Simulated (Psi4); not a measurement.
# Single-point calculation, with input and output: C2H2ClSi

The run: single-point calculation of C2H2ClSi, multiplicity 2. Method and program: PBE/def2-TZVP, UKS (Psi4 1.11).

The geometry comes from this level: PBE0-D4/def2-TZVP.

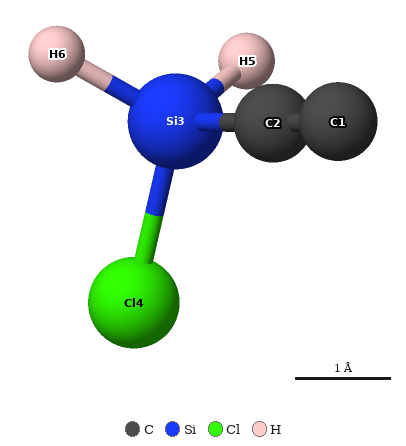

Figure 1. The structure as given in the input (ball-and-stick view, seen at a tilt; atoms are numbered from 1 in the order of the input).

**Input file (calc.inp)**
```
memory 1600 mb

molecule {
  0 2
  C      0.868400    -2.059200     1.138400
  C      0.473000    -1.050800     0.595000
  Si    -0.084700     0.485400    -0.206000
  Cl    -1.795500     0.115200    -1.263900
  H      0.959500     0.950800    -1.141600
  H     -0.378700     1.494700     0.831900
  symmetry c1
}

set globals {
  basis     def2-TZVP
  reference uks
  scf_type  df
}

e = energy("pbe")
```

Run on 1 thread of Intel Xeon (Granite Rapids), 16 GiB of memory available, shared host.

Command:
```bash
psi4 -i calc.inp -o calc.out -n 1
```

**The program's output**
```
Psi4 1.11 release

   => Loading Basis Set <=

    Name: DEF2-TZVP
    Role: ORBITAL
    Keyword: BASIS

         ---------------------------------------------------------
                                   SCF
                              UKS Reference
                        1 Threads,   1525 MiB Core
         ---------------------------------------------------------

  ==> Geometry <==

    Molecular point group: c1
    Full point group: C1

    Geometry (in Angstrom), charge = 0, multiplicity = 2:

       Center              X                  Y                   Z               Mass
    ------------   -----------------  -----------------  -----------------  -----------------
         C            1.413288681320    -1.865330004271     1.469686304880    12.000000000000
         C            1.017888681320    -0.856930004271     0.926286304880    12.000000000000
         SI           0.460188681320     0.679269995729     0.125286304880    27.976926534650
         CL          -1.250611318680     0.309069995729    -0.932613695120    34.968852682000
         H            1.504388681320     1.144669995729    -0.810313695120     1.007825032230
         H            0.166188681320     1.688569995729     1.163186304880     1.007825032230

  Running in c1 symmetry.

  Rotational constants: A =      0.40318  B =      0.08402  C =      0.07130 [cm^-1]
  Rotational constants: A =  12087.17873  B =   2518.90711  C =   2137.65689 [MHz]
  Nuclear repulsion =  166.882499206048323

  Charge       = 0
  Multiplicity = 2
  Electrons    = 45
  Nalpha       = 23
  Nbeta        = 22

  ==> Algorithm <==

  SCF Algorithm Type is DF.
  DIIS enabled.
  MOM disabled.
  Fractional occupation disabled.
  Guess Type is SAD.
  Energy threshold   = 1.00e-06
  Density threshold  = 1.00e-06
  Integral threshold = 1.00e-12

  ==> Primary Basis <==

  Basis Set: DEF2-TZVP
    Blend: DEF2-TZVP
    Number of shells: 56
    Number of basis functions: 148
    Number of Cartesian functions: 168
    Spherical Harmonics?: true
    Max angular momentum: 3

  ==> DFT Potential <==

   => LibXC <=

    Version 7.1.2

   => Composite Functional: PBE <=

    PBE GGA Exchange-Correlation Functional

    Deriv               =              1
    GGA                 =           TRUE
    Meta                =          FALSE

    Exchange Hybrid     =          FALSE
    MP2 Hybrid          =          FALSE

   => Exchange Functionals <=

    1.0000     XC_GGA_X_PBE

   => Correlation Functionals <=

    1.0000     XC_GGA_C_PBE

   => LibXC Density Thresholds  <==

    XC_GGA_C_PBE:  1.00E-12
    XC_GGA_X_PBE:  1.00E-15

   => Molecular Quadrature <=

    Radial Scheme          =       TREUTLER
    Pruning Scheme         =           NONE
    Nuclear Scheme         =       TREUTLER

    Blocking Scheme        =         OCTREE
    BS radius alpha        =              1
    Pruning alpha          =              1
    Radial Points          =             75
    Spherical Points       =            302
    Total Points           =         129545
    Total Blocks           =           1059
    Max Points             =            255
    Max Functions          =            144
    Weights Tolerance      =       1.00E-15

   => Loading Basis Set <=

    Name: (DEF2-TZVP AUX)
    Role: JKFIT
    Keyword: DF_BASIS_SCF

  ==> Integral Setup <==

  DFHelper Memory: AOs need 0.076 GiB; user supplied 0.696 GiB.
  SCF_SUBTYPE=INCORE selected. In-core MEM_DF algorithm will be used.
  Using in-core AOs.

  ==> MemDFJK: Density-Fitted J/K Matrices <==

    J tasked:                   Yes
    K tasked:                    No
    wK tasked:                   No
    Memory [MiB]:               712
    Algorithm:                 Core
    Schwarz Cutoff:           1E-12
    Mask sparsity (%):       3.1866
    Fitting Condition:        1E-10

   => Auxiliary Basis Set <=

  Basis Set: (DEF2-TZVP AUX)
    Blend: DEF2-UNIVERSAL-JKFIT
    Number of shells: 138
    Number of basis functions: 442
    Number of Cartesian functions: 528
    Spherical Harmonics?: true
    Max angular momentum: 4

  Cached 100.0% of DFT collocation blocks in 0.421 [GiB].

  Minimum eigenvalue in the overlap matrix is 6.9122333541E-05.
  Reciprocal condition number of the overlap matrix is 1.1789925584E-05.
    Using symmetric orthogonalization.

  ==> Pre-Iterations <==

  SCF Guess: Superposition of Atomic Densities via on-the-fly atomic UHF (no occupation information).

   -------------------------
    Irrep   Nso     Nmo
   -------------------------
     A        148     148
   -------------------------
    Total     148     148
   -------------------------

  ==> Iterations <==

                           Total Energy        Delta E     RMS |[F,P]|

   @DF-UKS iter SAD:  -826.14179371452690   -8.26142e+02   0.00000e+00
   @DF-UKS iter   1:  -825.82067249212571    3.21121e-01   6.74223e-03 DIIS/ADIIS
   @DF-UKS iter   2:  -815.56040528277015    1.02603e+01   2.04488e-02 DIIS/ADIIS
   @DF-UKS iter   3:  -826.28505590873783   -1.07247e+01   4.60639e-03 DIIS/ADIIS
   @DF-UKS iter   4:  -826.49780828212704   -2.12752e-01   2.33884e-03 DIIS/ADIIS
   @DF-UKS iter   5:  -826.55426852915275   -5.64602e-02   1.58687e-03 DIIS/ADIIS
   @DF-UKS iter   6:  -826.57454865153352   -2.02801e-02   8.47208e-04 DIIS/ADIIS
   @DF-UKS iter   7:  -826.58381368702919   -9.26504e-03   2.12343e-04 DIIS/ADIIS
   @DF-UKS iter   8:  -826.58435955795335   -5.45871e-04   8.57613e-05 DIIS
   @DF-UKS iter   9:  -826.58446707488486   -1.07517e-04   2.17028e-05 DIIS
   @DF-UKS iter  10:  -826.58448722190815   -2.01470e-05   9.75096e-06 DIIS
   @DF-UKS iter  11:  -826.58449324175513   -6.01985e-06   5.99548e-06 DIIS
   @DF-UKS iter  12:  -826.58449466297679   -1.42122e-06   3.07750e-06 DIIS
   @DF-UKS iter  13:  -826.58449497497077   -3.11994e-07   1.31486e-06 DIIS
   @DF-UKS iter  14:  -826.58449509749721   -1.22526e-07   5.47638e-07 DIIS
  Energy and wave function converged.

  ==> Post-Iterations <==

   Electrons on quadrature grid:
      Nalpha   =   23.0000040803 ; deviation = 4.080e-06
      Nbeta    =   22.0000040712 ; deviation = 4.071e-06
      Ntotal   =   45.0000081515 ; deviation = 8.151e-06

   @Spin Contamination Metric:   2.027147865E-02
   @S^2 Expected:                7.500000000E-01
   @S^2 Observed:                7.702714787E-01
   @S   Expected:                5.000000000E-01
   @S   Observed:                5.000000000E-01

    Orbital Energies [Eh]
    ---------------------

    Alpha Occupied:

       1A   -100.666823     2A    -65.457721     3A     -9.961616
       4A     -9.906609     5A     -9.182366     6A     -7.002818
       7A     -6.996968     8A     -6.996505     9A     -5.101799
      10A     -3.513904    11A     -3.511542    12A     -3.509821
      13A     -0.768848    14A     -0.709032    15A     -0.534033
      16A     -0.412889    17A     -0.368801    18A     -0.360275
      19A     -0.349835    20A     -0.301345    21A     -0.296388
      22A     -0.287597    23A     -0.281525

    Alpha Virtual:

      24A     -0.074160    25A     -0.057324    26A     -0.002404
      27A      0.011303    28A      0.027905    29A      0.063342
      30A      0.102274    31A      0.123604    32A      0.126624
      33A      0.136237    34A      0.153038    35A      0.172134
      36A      0.185855    37A      0.209215    38A      0.245614
      39A      0.246648    40A      0.249502    41A      0.250741
      42A      0.298257    43A      0.314274    44A      0.328253
      45A      0.332794    46A      0.345021    47A      0.374592
      48A      0.404660    49A      0.414811    50A      0.450054
      51A      0.470925    52A      0.516012    53A      0.526835
      54A      0.532257    55A      0.552396    56A      0.596576
      57A      0.597934    58A      0.600248    59A      0.688505
      60A      0.760604    61A      0.828016    62A      0.830676
      63A      0.837426    64A      0.857513    65A      0.863129
      66A      0.888187    67A      0.930382    68A      0.952879
      69A      1.000756    70A      1.013030    71A      1.024892
      72A      1.066485    73A      1.070804    74A      1.152320
      75A      1.192189    76A      1.206337    77A      1.209454
      78A      1.276785    79A      1.325487    80A      1.358310
      81A      1.363968    82A      1.434404    83A      1.477678
      84A      1.549013    85A      1.561400    86A      1.584003
      87A      1.584914    88A      1.608759    89A      1.663285
      90A      1.679607    91A      1.722681    92A      1.729168
      93A      1.785766    94A      1.808112    95A      1.879956
      96A      1.881646    97A      1.901922    98A      1.940323
      99A      1.988786   100A      1.991126   101A      2.015234
     102A      2.077290   103A      2.148308   104A      2.154232
     105A      2.160333   106A      2.210539   107A      2.226973
     108A      2.270338   109A      2.338066   110A      2.400331
     111A      2.401876   112A      2.437267   113A      2.459290
     114A      2.488531   115A      2.540407   116A      2.622420
     117A      2.682564   118A      2.733060   119A      2.765777
     120A      2.800640   121A      2.837012   122A      2.841898
     123A      2.871431   124A      2.877860   125A      2.941516
     126A      3.015424   127A      3.018985   128A      3.098175
     129A      3.123766   130A      3.449129   131A      3.454481
     132A      3.498224   133A      3.528068   134A      3.546678
     135A      4.448840   136A      4.454951   137A      4.543219
     138A      4.582904   139A      6.006810   140A      6.089337
     141A      6.470473   142A     10.546398   143A     10.548687
     144A     10.664907   145A     11.400326   146A     21.692400
     147A     22.354817   148A     24.650940

    Beta Occupied:

       1A   -100.666754     2A    -65.457573     3A     -9.943474
       4A     -9.905973     5A     -9.182307     6A     -7.002801
       7A     -6.996763     8A     -6.996466     9A     -5.101646
      10A     -3.513777    11A     -3.511164    12A     -3.509719
      13A     -0.768510    14A     -0.692649    15A     -0.529120
      16A     -0.402114    17A     -0.368260    18A     -0.360169
      19A     -0.302922    20A     -0.293862    21A     -0.276472
      22A     -0.271768

    Beta Virtual:

      23A     -0.234844    24A     -0.060042    25A     -0.038712
      26A     -0.001147    27A      0.014949    28A      0.031779
      29A      0.066726    30A      0.108690    31A      0.124681
      32A      0.129633    33A      0.137549    34A      0.174807
      35A      0.187250    36A      0.196163    37A      0.217593
      38A      0.249388    39A      0.252910    40A      0.260155
      41A      0.262281    42A      0.304849    43A      0.317541
      44A      0.332503    45A      0.335770    46A      0.346665
      47A      0.380465    48A      0.407011    49A      0.415298
      50A      0.449611    51A      0.470668    52A      0.521245
      53A      0.527479    54A      0.535897    55A      0.554563
      56A      0.601620    57A      0.607846    58A      0.609844
      59A      0.722146    60A      0.774959    61A      0.839230
      62A      0.842682    63A      0.869020    64A      0.876876
      65A      0.882771    66A      0.892623    67A      0.933549
      68A      0.955656    69A      1.006343    70A      1.028658
      71A      1.038840    72A      1.068573    73A      1.125248
      74A      1.159820    75A      1.209260    76A      1.214567
      77A      1.221070    78A      1.277562    79A      1.332099
      80A      1.370366    81A      1.376675    82A      1.436750
      83A      1.488588    84A      1.554935    85A      1.564496
      86A      1.589171    87A      1.593078    88A      1.615874
      89A      1.666974    90A      1.679932    91A      1.723078
      92A      1.729383    93A      1.798326    94A      1.820596
      95A      1.880253    96A      1.895501    97A      1.902839
      98A      1.941490    99A      1.990703   100A      2.008084
     101A      2.016115   102A      2.077787   103A      2.150111
     104A      2.156143   105A      2.160550   106A      2.211598
     107A      2.228698   108A      2.275925   109A      2.344230
     110A      2.405421   111A      2.412835   112A      2.448474
     113A      2.468922   114A      2.500287   115A      2.550512
     116A      2.629244   117A      2.697178   118A      2.753620
     119A      2.800758   120A      2.830469   121A      2.848321
     122A      2.853151   123A      2.914682   124A      2.921861
     125A      3.015965   126A      3.030273   127A      3.035840
     128A      3.135650   129A      3.161141   130A      3.510731
     131A      3.513884   132A      3.552025   133A      3.560288
     134A      3.574634   135A      4.481959   136A      4.488439
     137A      4.595508   138A      4.622384   139A      6.007094
     140A      6.089676   141A      6.471953   142A     10.546827
     143A     10.548758   144A     10.665080   145A     11.400821
     146A     21.715684   147A     22.362224   148A     24.651062

    Final Occupation by Irrep:
              A
    DOCC [    22 ]
    SOCC [     1 ]
    NA   [    23 ]
    NB   [    22 ]

  @DF-UKS Final Energy:  -826.58449509749721

   => Energetics <=

    Nuclear Repulsion Energy =            166.8824992060483225
    One-Electron Energy =               -1471.6673134860300252
    Two-Electron Energy =                 538.4446085403840243
    DFT Exchange-Correlation Energy =     -60.2442893578995395
    Empirical Dispersion Energy =           0.0000000000000000
    VV10 Nonlocal Energy =                  0.0000000000000000
    Total Energy =                       -826.5844950974972107

  UHF NO Occupations:
  HONO-2 :   21  A 1.9951907
  HONO-1 :   22  A 1.9951062
  HONO-0 :   23  A 1.0000000
  LUNO+0 :   24  A 0.0048938
  LUNO+1 :   25  A 0.0048093
  LUNO+2 :   26  A 0.0003637
  LUNO+3 :   27  A 0.0000855

Computation Completed

Properties will be evaluated at   0.000000,   0.000000,   0.000000 [a0]

Properties computed using the SCF density matrix

 Multipole Moments:

 ------------------------------------------------------------------------------------
     Multipole            Electronic (a.u.)      Nuclear  (a.u.)        Total (a.u.)
 ------------------------------------------------------------------------------------

 L = 1.  Multiply by 2.5417464519 to convert [e a0] to [Debye]
 Dipole X            :         -2.4996342            2.7209990            0.2213648
 Dipole Y            :         -2.1320617            2.3879521            0.2558903
 Dipole Z            :         -1.1071417            1.1872842            0.0801425
 Magnitude           :                                                    0.3477140

 ------------------------------------------------------------------------------------

	total time  =         10 seconds =       0.17 minutes

    Psi4 run time: 0:00:09.46
```

**Key numbers**

| quantity | value |
| --- | --- |
| outcome | converged |
| total energy | −826.584495 hartree |
| basis functions | 148 |
| ⟨S²⟩ | 0.770 |
| dipole moment | 0.88 D |
| wall time | 11 s |
| peak memory | 0.72 GiB |
